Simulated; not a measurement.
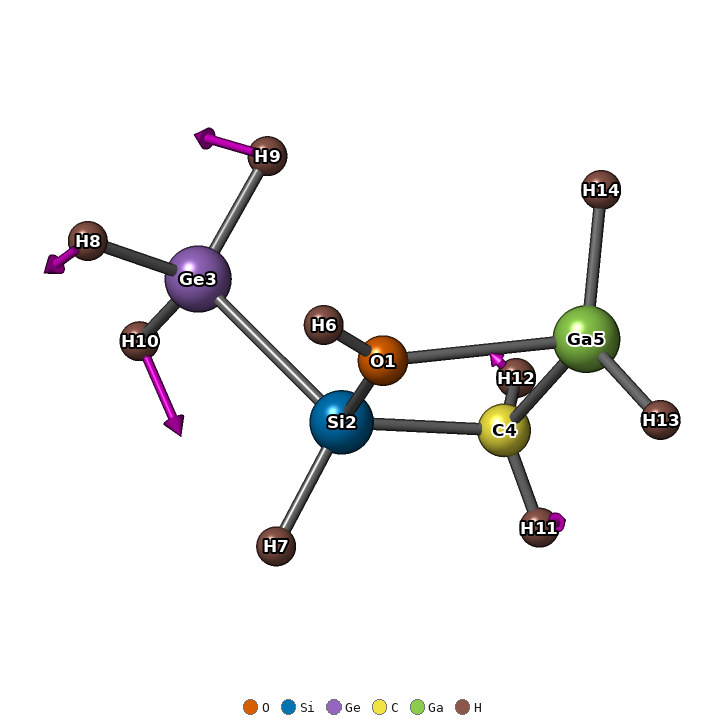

The arrows show one normal mode. Harmonic vibrations computed with RKS PBE0-D4/def2-TZVP at a stationary point of the same level.

What kind of motion is it?

Answer. Mostly H–Ge–Si bending.

At what wavenumber does it lie?

Answer. 458 cm⁻¹; it is mode 12 of 36 counted from the lowest.

Time and hardware: the PBE0-D4/def2-TZVP vibrational analysis behind this took 2.7 min on one NVIDIA H100 GPU, with 2 threads of AMD EPYC 7R13. Shared host and GPU; development build.
